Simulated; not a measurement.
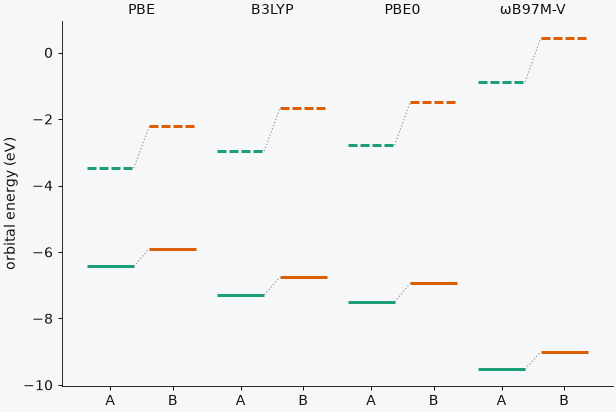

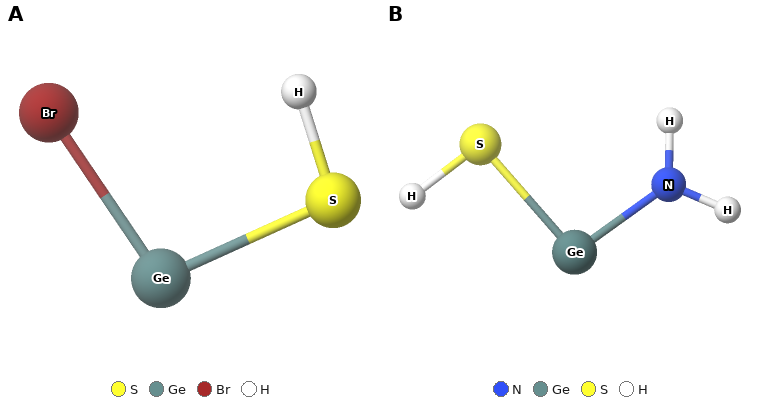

One change: A, GeHSBr (SMILES [SH][Ge][Br]), becomes B, GeNH₃S (SMILES [NH2][Ge][SH]). Br on Ge is replaced by NH₂. HOMO (solid) and LUMO (dashed) computed in def2-TZVPP at PBE0-D4/def2-TZVP geometries, both minima by their frequencies, gas phase. Empty levels above zero depend strongly on the basis.

What does the change do to HOMO and LUMO?

PBE: the HOMO rises by 0.53 eV, the LUMO rises by 1.27 eV, and the separation goes from 2.96 to 3.69 eV. B3LYP: the HOMO rises by 0.53 eV, the LUMO rises by 1.29 eV, and the separation goes from 4.32 to 5.08 eV. PBE0: the HOMO rises by 0.55 eV, the LUMO rises by 1.30 eV, and the separation goes from 4.71 to 5.46 eV. ωB97M-V: the HOMO rises by 0.52 eV, the LUMO rises by 1.33 eV, and the separation goes from 8.64 to 9.44 eV.

Do the functionals agree on the effect?

They agree on the direction for both levels; the HOMO shift lies between 0.52 and 0.55 eV and the LUMO shift between 1.27 and 1.33 eV, while the separations themselves differ by up to 5.8 eV between functionals.
